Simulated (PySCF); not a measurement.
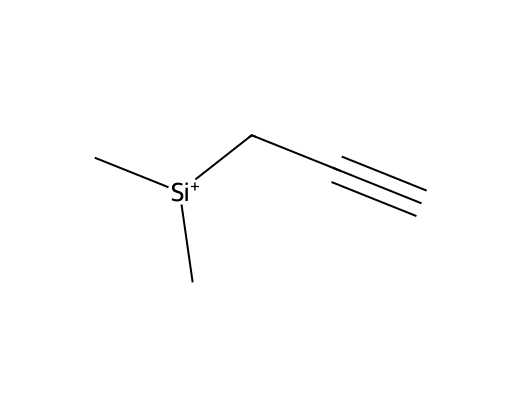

Structural formula above. Charge +1, singlet. The computed structure is the end point of a PBE0-D3(BJ)/def2-SVP optimisation. No frequency run is at hand to confirm it as a minimum.

What does the molecule look like in three dimensions?

Formula C5H9Si(+). As SMILES it reads `C#CC[Si+](C)C`. It has no ring. Among its groups: alkyne. Coordination: 2 C linear; 3 C tetrahedral; 1 Si trigonal planar.

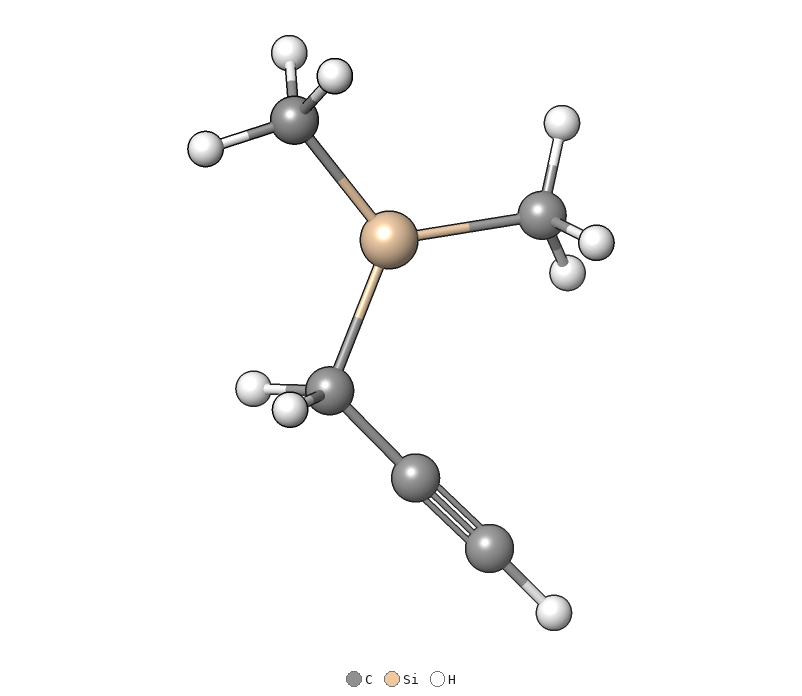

Time and hardware: the PBE0-D3(BJ)/def2-SVP geometry optimisation behind this (15 atoms in its input) took 65 s of wall time on one thread (processor not recorded).
